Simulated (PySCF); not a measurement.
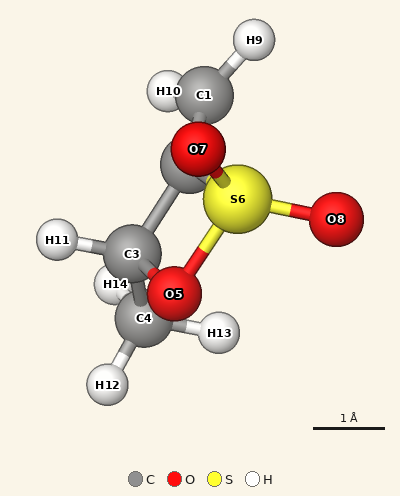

**Figure 1.** The structure as given in the input (ball-and-stick view, seen at an oblique angle; atoms are numbered from 1 in the order of the input).

## Run report: C4H6O3S, NMR shielding calculation

C4H6O3S, computed with GIAO PBE0/pcSseg-1 NMR shielding, non-relativistic, gas phase (PySCF 2.14.0).

The geometry comes from this level: GFN2-xTB, coordinate held. Figures and captions count atoms from 1; the log counts them from 0 in places.

Input
```
{"job": {"kind": "nmr", "xc": "PBE0", "basis": "pcSseg-1", "every": 1, "pop": false}, "charge": 0, "multiplicity": 1}
C      1.451801     1.249275    -0.245692
C      0.734060     0.230669     0.157648
C     -0.701592    -0.045184     0.490061
C     -1.693406     0.401553    -0.574709
O     -0.617544    -1.470230     0.563459
S      1.025043    -1.522649     0.430218
O      1.636022    -1.817701     1.683148
O      1.435814    -2.262729    -0.715410
H      2.501142     1.134176    -0.455482
H      1.030825     2.234340    -0.379264
H     -0.979430     0.350647     1.475596
H     -2.690051     0.056604    -0.314928
H     -1.413215    -0.023438    -1.534730
H     -1.691362     1.485898    -0.642691
```

The first line tells a small driver script what to run in PySCF; the rest is the geometry in Å.

Run as:
```bash
OMP_NUM_THREADS=1 python <driver script> task.json out
```

The program's output
```
coarse grid: 12952 points
cycle   1  E = -778.8175893233  dE =  2.134e+00  |g| = 1.214e+00  |ddm| = 3.806e+00
cycle   2  E = -778.1995426116  dE =  6.180e-01  |g| = 2.212e+00  |ddm| = 2.661e+00
cycle   3  E = -779.0697598082  dE = -8.702e-01  |g| = 2.492e-01  |ddm| = 1.880e+00
cycle   4  E = -779.0816269208  dE = -1.187e-02  |g| = 1.064e-01  |ddm| = 3.043e-01
cycle   5  E = -779.0835623733  dE = -1.935e-03  |g| = 3.297e-02  |ddm| = 1.027e-01
cycle   6  E = -779.0838028650  dE = -2.405e-04  |g| = 6.615e-03  |ddm| = 3.820e-02
cycle   7  E = -779.0838111245  dE = -8.260e-06  |g| = 2.256e-03  |ddm| = 8.319e-03
final grid: 122440 points
cycle   8  E = -779.1658826705  dE = -2.023e-05  |g| = 1.394e-02  |ddm| = 2.865e-02
cycle   9  E = -779.1658270027  dE =  5.567e-05  |g| = 2.171e-02  |ddm| = 3.097e-02
cycle  10  E = -779.1659201411  dE = -9.314e-05  |g| = 2.449e-03  |ddm| = 1.980e-02
cycle  11  E = -779.1659213593  dE = -1.218e-06  |g| = 4.109e-04  |ddm| = 2.162e-03
cycle  12  E = -779.1659213889  dE = -2.961e-08  |g| = 2.147e-04  |ddm| = 5.710e-04
cycle  13  E = -779.1659213976  dE = -8.714e-09  |g| = 4.352e-05  |ddm| = 2.029e-04
cycle  14  E = -779.1659213979  dE = -3.031e-10  |g| = 2.055e-05  |ddm| = 4.556e-05
```

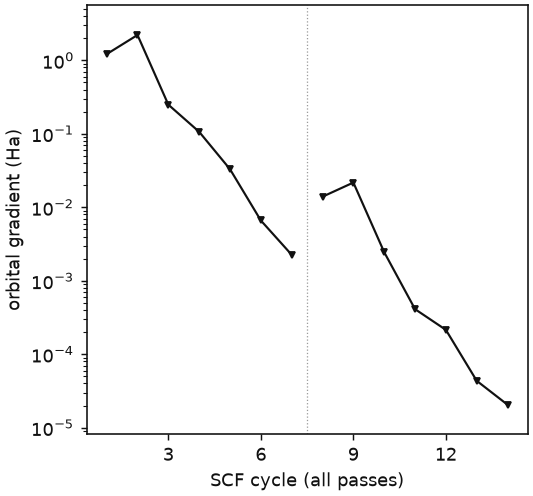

**Figure 2.** Convergence of the self-consistent field: orbital gradient against the SCF cycle. The dotted line marks the change from a coarse to the final integration grid. The first 7 cycles use a coarse grid, the final grid takes over at cycle 8, and the field converges after 14 cycles in all.

```
converged SCF energy = -779.1659213979

GIAO shielding tensors (ppm)
atom      isotropic    diamagn.    paramagn.     s11        s22        s33       span
  0 C       70.934     255.470    -184.536    -33.317     69.336    176.785    210.102
  1 C       10.421     268.114    -257.694    -66.250     36.952     60.559    126.809
  2 C      118.213     250.198    -131.985     88.500    120.482    145.657     57.156
  3 C      163.347     248.867     -85.519    149.668    155.823    184.551     34.882
  4 O       74.362     405.503    -331.142    -45.413     -4.929    273.427    318.840
  5 S      174.263    1050.767    -876.504     25.791    119.593    377.403    351.612
  6 O       69.483     396.654    -327.171     34.536     81.984     91.928     57.392
  7 O       53.668     398.168    -344.500     14.613     66.491     79.899     65.285
  8 H       25.692      29.629      -3.937     22.728     24.593     29.754      7.026
  9 H       25.910      31.368      -5.458     23.265     24.885     29.581      6.316
 10 H       26.770      31.509      -4.739     23.076     26.455     30.780      7.704
 11 H       29.772      29.198       0.574     25.700     27.368     36.248     10.548
 12 H       30.257      31.048      -0.791     26.693     29.149     34.930      8.236
 13 H       30.416      30.926      -0.511     26.306     28.381     36.560     10.254
```

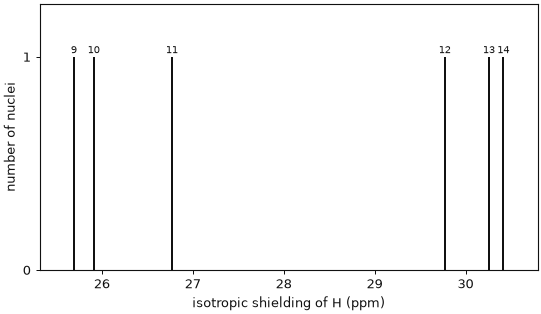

**Figure 3.** Isotropic shieldings of the hydrogen nuclei in this fixed geometry, labelled by atom number; shielding grows to the right, so chemical shift grows to the left. The least shielded is H9 (25.7 ppm), the most shielded H14 (30.4 ppm).

Results in brief

- outcome: converged
- total energy: −779.165921 hartree
- HOMO: −8.46 eV
- LUMO: −1.45 eV
- dipole moment: 5.61 D
- isotropic shielding, C: 10.4 to 163.3 ppm
- isotropic shielding, O: 53.7 to 74.4 ppm
- isotropic shielding, S: 174.3 ppm
- isotropic shielding, H: 25.7 to 30.4 ppm
- hardware: 1 CPU thread, shared host
- wall time: 26 s
- peak memory: 0.8 GiB

Hardware used: one thread of Intel Xeon Platinum 8488C. The machine was shared with other jobs.
